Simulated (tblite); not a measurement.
Run report: C3H10F3PSi2, geometry relaxation (part 1 of 2)

The run: geometry relaxation of C3H10F3PSi2. Method and program: GFN2-xTB geometry optimisation, gas phase (tblite 0.8.0).

It belongs to a series of runs on one base structure; here: H on Si replaced by CH3.

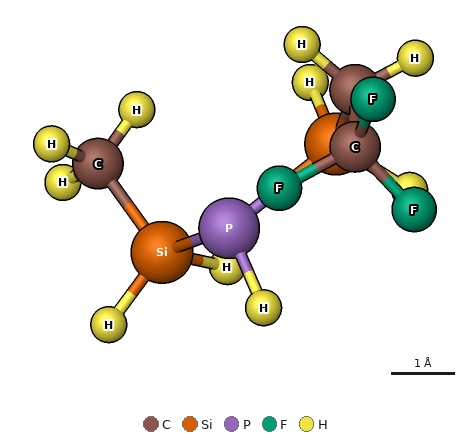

Figure 1. The input geometry (ball-and-stick view, seen at a tilt). Bond lengths as drawn: C–C 1.51 Å, C–F 1.37 to 1.40 Å, C–H 1.10 to 1.13 Å, C–Si 1.84 to 1.85 Å, H–P 1.47 Å, H–Si 1.45 to 1.50 Å and P–Si 2.19 to 2.20 Å.

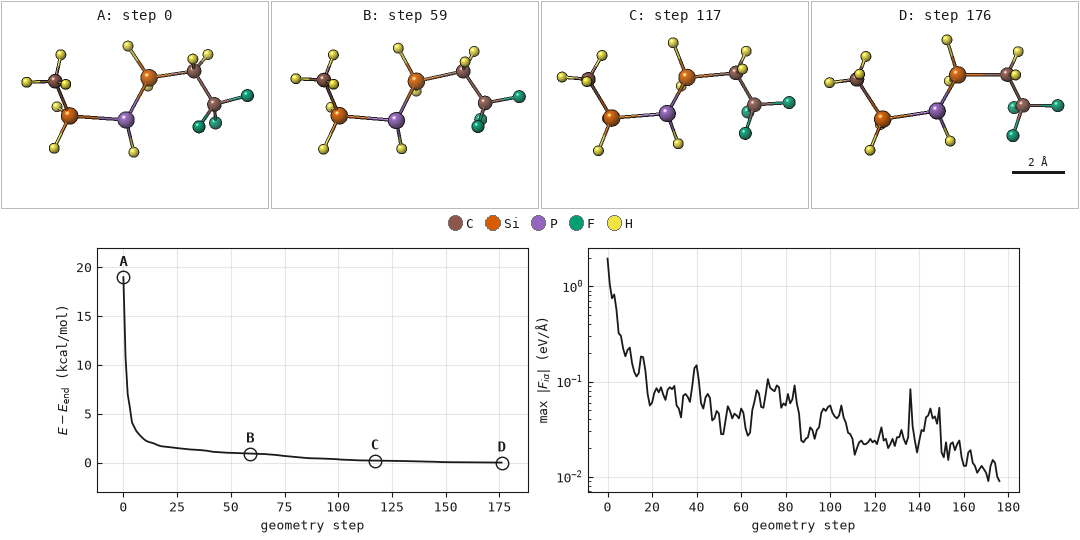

Figure 2. Frames of the relaxation (ball-and-stick view, seen at a tilt) above the curves, on which the letters mark them (steps are counted from 0).

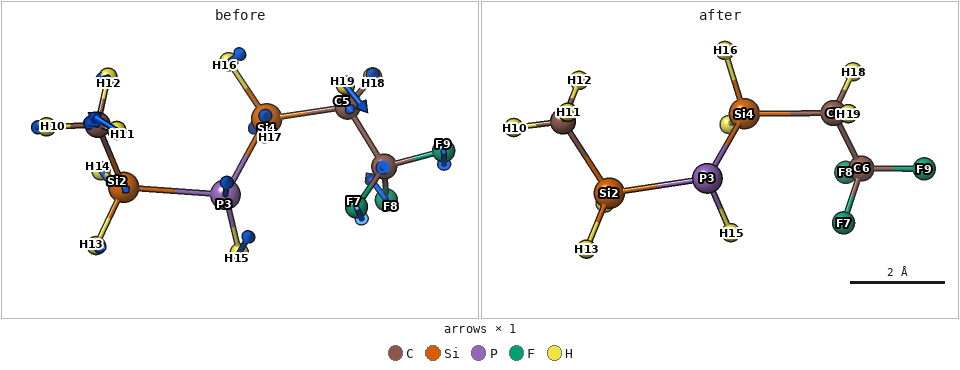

Figure 3. Before (left) and after (right) the relaxation, at one scale (ball-and-stick view, seen at a tilt). The blue arrows give the displacements, at true length. H15 moves most after the best rigid fit: 1.28 Å. By element the largest moves are H 1.28 Å, P 1.06 Å, F 1.04 Å, Si 0.66 Å, C 0.62 Å. Among the contacts that change: P3–H15 1.467 → 1.379 Å, Si4–C5 1.844 → 1.917 Å, Si2–P3 2.192 → 2.245 Å, C6–F7 1.396 → 1.346 Å. Among the angles that change: Si2–P3–H15 107.3° → 95.5°, Si2–P3–Si4 112.7° → 101.6°, Si4–P3–H15 106.3° → 97.1°. Over 176 geometry steps the energy falls by 19.0 kcal/mol. Largest force component: 2 eV/Å at the start, 0.009 eV/Å at the end. (Atoms are counted from 1 in the order of the input.)

The input that produced these results follows, with the program's output.

Input
```
{"job": {"kind": "relax", "xc": "GFN2-xTB", "basis": "xTB"}, "charge": 0, "multiplicity": 1}
C      3.239800     1.085300    -0.193700
Si     2.469500    -0.419700    -0.942800
P      0.284200    -0.304800    -1.072000
Si    -0.697900    -0.559700     0.881500
C     -2.321000     0.314900     0.834500
C     -3.127000     0.026900    -0.412400
F     -2.441200     0.400200    -1.570200
F     -3.372300    -1.334400    -0.562200
F     -4.319900     0.696900    -0.297200
H      4.332100     0.978800    -0.237500
H      2.977500     2.019300    -0.746900
H      3.002900     1.184300     0.897900
H      3.069900    -0.638500    -2.241900
H      2.768000    -1.572600    -0.032100
H     -0.162400    -1.424900    -1.908100
H      0.195900     0.091000     1.891500
H     -0.872000    -1.987100     1.198100
H     -2.927500     0.026300     1.699900
H     -2.108300     1.427000     0.821200
```

The first line tells a small driver script what to run in tblite; the rest is the geometry in Å.

Command:
```bash
OMP_NUM_THREADS=1 python <driver script> task.json out
```

Log
```
step      E/eV     max force
  0    -862.19246    2.314
  1    -862.54735    1.240
  2    -862.71214    0.860
  3    -862.77098    0.848
  4    -862.83802    0.610
  5    -862.85729    0.367
  6    -862.87581    0.386
  7    -862.88749    0.356
  8    -862.89822    0.279
  9    -862.90746    0.232
 10    -862.91579    0.279
 11    -862.92159    0.187
 12    -862.92502    0.129
 13    -862.92747    0.124
 14    -862.93040    0.158
 15    -862.93428    0.201
 16    -862.93873    0.198
 17    -862.94222    0.145
 18    -862.94411    0.092
 19    -862.94510    0.068
 20    -862.94588    0.072
 21    -862.94680    0.092
 22    -862.94798    0.094
 23    -862.94936    0.093
 24    -862.95072    0.094
 25    -862.95190    0.091
 26    -862.95291    0.097
 27    -862.95385    0.099
 28    -862.95485    0.094
 29    -862.95591    0.098
 30    -862.95696    0.101
 31    -862.95781    0.063
 32    -862.95837    0.057
 33    -862.95881    0.049
 34    -862.95932    0.077
 35    -862.96001    0.080
 36    -862.96083    0.076
 37    -862.96169    0.069
 38    -862.96260    0.100
 39    -862.96385    0.152
 40    -862.96558    0.159
 41    -862.96733    0.114
 42    -862.96853    0.064
 43    -862.96923    0.056
 44    -862.96985    0.076
 45    -862.97060    0.084
 46    -862.97134    0.067
 47    -862.97189    0.045
 48    -862.97232    0.046
 49    -862.97273    0.053
 50    -862.97314    0.059
 51    -862.97348    0.040
 52    -862.97376    0.034
 53    -862.97402    0.049
 54    -862.97432    0.061
 55    -862.97465    0.053
 56    -862.97499    0.047
 57    -862.97534    0.054
 58    -862.97575    0.058
 59    -862.97622    0.050
 60    -862.97667    0.062
 61    -862.97708    0.057
 62    -862.97742    0.041
 63    -862.97765    0.035
 64    -862.97785    0.034
 65    -862.97814    0.054
 66    -862.97859    0.067
 67    -862.97925    0.088
 68    -862.98001    0.081
 69    -862.98070    0.057
 70    -862.98138    0.055
 71    -862.98229    0.104
 72    -862.98355    0.136
 73    -862.98491    0.112
 74    -862.98603    0.083
 75    -862.98692    0.081
 76    -862.98785    0.106
 77    -862.98889    0.101
 78    -862.99010    0.066
 79    -862.99084    0.063
 80    -862.99164    0.067
 81    -862.99249    0.079
 82    -862.99340    0.064
 83    -862.99427    0.082
 84    -862.99496    0.094
 85    -862.99573    0.071
 86    -862.99635    0.051
 87    -862.99691    0.028
 88    -862.99704    0.027
 89    -862.99726    0.032
 90    -862.99748    0.035
 91    -862.99785    0.043
 92    -862.99818    0.040
 93    -862.99843    0.032
 94    -862.99865    0.038
 95    -862.99896    0.038
 96    -862.99939    0.054
 97    -862.99992    0.062
 98    -863.00042    0.067
 99    -863.00102    0.071
100    -863.00166    0.063
101    -863.00277    0.058
102    -863.00322    0.055
103    -863.00372    0.049
104    -863.00413    0.053
105    -863.00470    0.066
106    -863.00538    0.048
107    -863.00583    0.038
108    -863.00606    0.031
109    -863.00622    0.034
110    -863.00637    0.029
111    -863.00649    0.020
112    -863.00657    0.024
113    -863.00665    0.030
114    -863.00673    0.034
115    -863.00684    0.032
116    -863.00697    0.027
117    -863.00710    0.025
118    -863.00729    0.025
119    -863.00748    0.031
120    -863.00763    0.035
121    -863.00775    0.029
122    -863.00786    0.033
123    -863.00801    0.036
124    -863.00817    0.030
125    -863.00841    0.033
126    -863.00852    0.028
127    -863.00870    0.031
128    -863.00887    0.031
129    -863.00905    0.026
130    -863.00926    0.027
131    -863.00948    0.029
132    -863.00970    0.032
133    -863.00991    0.027
134    -863.01010    0.027
135    -863.01029    0.029
136    -863.01023    0.095
137    -863.01063    0.040
138    -863.01080    0.033
139    -863.01109    0.027
140    -863.01128    0.030
141    -863.01149    0.035
142    -863.01172    0.036
143    -863.01202    0.042
144    -863.01228    0.044
145    -863.01259    0.052
146    -863.01292    0.041
147    -863.01364    0.045
148    -863.01389    0.037
149    -863.01415    0.056
150    -863.01427    0.021
151    -863.01435    0.019
152    -863.01451    0.025
153    -863.01459    0.019
154    -863.01473    0.025
155    -863.01485    0.026
156    -863.01501    0.020
157    -863.01514    0.028
158    -863.01521    0.026
159    -863.01529    0.018
160    -863.01536    0.016
161    -863.01545    0.016
162    -863.01552    0.020
163    -863.01560    0.019
164    -863.01567    0.016
165    -863.01573    0.014
166    -863.01577    0.013
167    -863.01581    0.014
168    -863.01585    0.014
169    -863.01589    0.014
170    -863.01593    0.012
171    -863.01596    0.011
172    -863.01599    0.013
173    -863.01602    0.015
174    -863.01606    0.015
175    -863.01609    0.011
176    -863.01611    0.009
```

Trajectory as extended XYZ (Å, eV, eV/Å), 12 of the 177 frames kept, from step=0 to step=176
```
19
Properties=species:S:1:pos:R:3:forces:R:3 step=0 energy=-862.19246
C     3.2398    1.0853   -0.1937    0.5050   1.3730   0.8680
Si    2.4695   -0.4197   -0.9428    0.1030  -1.7010   0.4490
P     0.2842   -0.3048   -1.0720   -1.0570   0.0800  -1.4790
Si   -0.6979   -0.5597    0.8815    1.9510  -1.2270   0.2070
C    -2.3210    0.3149    0.8345   -0.7710   1.3460  -0.3510
C    -3.1270    0.0269   -0.4124    0.5360  -0.3370  -0.0060
F    -2.4412    0.4002   -1.5702   -1.6000  -0.2930   1.3990
F    -3.3723   -1.3344   -0.5622   -0.0570   1.7440   0.0530
F    -4.3199    0.6969   -0.2972    0.9350  -0.8870  -0.9580
H     4.3321    0.9788   -0.2375   -0.3180   0.1290  -0.0440
H     2.9775    2.0193   -0.7469    0.1440  -0.6800   0.6810
H     3.0029    1.1843    0.8979    0.0120   0.1550  -1.0670
H     3.0699   -0.6385   -2.2419   -0.0180  -0.0980  -0.3700
H     2.7680   -1.5726   -0.0321    0.1470   0.2300  -0.2870
H    -0.1624   -1.4249   -1.9081    0.6260   0.8960   1.0970
H     0.1959    0.0910    1.8915   -0.4660  -0.1810  -0.2880
H    -0.8720   -1.9871    1.1981   -0.1340   0.1570   0.1630
H    -2.9275    0.0263    1.6999    0.0120   0.3780  -0.2470
H    -2.1083    1.4270    0.8212   -0.5480  -1.0840   0.1810
19
Properties=species:S:1:pos:R:3:forces:R:3 step=16 energy=-862.93873
C     3.2492    1.0752   -0.1713    0.0160  -0.0180  -0.0050
Si    2.4851   -0.4956   -0.9101    0.0830  -0.0580   0.0370
P     0.2982   -0.1173   -1.1737   -0.0490  -0.0650  -0.1800
Si   -0.6093   -0.5688    0.7950   -0.1200   0.0750   0.0600
C    -2.3010    0.3458    0.8243   -0.0770  -0.0470  -0.0980
C    -3.1305    0.0259   -0.3839   -0.0100   0.0260   0.0220
F    -2.5762    0.4225   -1.5412    0.0130  -0.0260   0.0430
F    -3.3673   -1.2949   -0.5164    0.0770   0.0370   0.0410
F    -4.3487    0.6086   -0.3604    0.0250  -0.0190   0.0850
H     4.3327    1.0286   -0.2089    0.0070   0.0180   0.0080
H     2.9328    1.9555   -0.7245    0.0050  -0.0020   0.0190
H     2.9612    1.2121    0.8673   -0.0220   0.0040  -0.0070
H     3.0000   -0.7339   -2.2620    0.0270  -0.0090  -0.0240
H     2.7992   -1.6594   -0.0698   -0.0030  -0.0080   0.0140
H     0.0176   -1.3568   -1.7316    0.0080   0.1160   0.0160
H     0.1566    0.0470    1.8792    0.0210   0.0300   0.0660
H    -0.8702   -1.9631    1.1535    0.0020  -0.0480  -0.0500
H    -2.8862    0.0507    1.6968    0.0660   0.0960  -0.0570
H    -2.1530    1.4271    0.8452   -0.0670  -0.1010   0.0130
19
Properties=species:S:1:pos:R:3:forces:R:3 step=32 energy=-862.95837
C     3.2518    1.0520   -0.1633   -0.0040  -0.0150   0.0010
Si    2.5124   -0.5270   -0.9094   -0.0150  -0.0180   0.0080
P     0.3345   -0.0680   -1.2109   -0.0140  -0.0150  -0.0160
Si   -0.6034   -0.5111    0.7577    0.0020  -0.0030   0.0050
C    -2.3022    0.3794    0.8193   -0.0230   0.0040   0.0020
C    -3.1486    0.0071   -0.3528    0.0100  -0.0210  -0.0100
F    -2.6378    0.4261   -1.5213   -0.0390  -0.0120  -0.0300
F    -3.3052   -1.3260   -0.4685    0.0180  -0.0240  -0.0120
F    -4.3983    0.5130   -0.2964    0.0370   0.0050   0.0210
H     4.3368    1.0313   -0.1706   -0.0090  -0.0050   0.0010
H     2.9276    1.9215   -0.7297    0.0250   0.0100   0.0320
H     2.9291    1.1850    0.8659    0.0010   0.0240  -0.0060
H     3.0678   -0.7834   -2.2437   -0.0140  -0.0050   0.0080
H     2.7921   -1.6843   -0.0469   -0.0270   0.0050  -0.0050
H     0.0012   -1.2927   -1.7662    0.0230   0.0520  -0.0050
H     0.1228    0.0570    1.8990    0.0290  -0.0020  -0.0310
H    -0.8512   -1.9321    1.0151   -0.0100   0.0040   0.0180
H    -2.8492    0.0997    1.7168   -0.0020   0.0040   0.0290
H    -2.1901    1.4618    0.8136    0.0120   0.0130  -0.0110
```

Run time: the GFN2-xTB geometry optimisation behind this (19 atoms in its input) took 1.6 s of wall time on one thread of Arm Neoverse V2, with a peak memory of 0.18 GiB. The host was shared with other jobs.
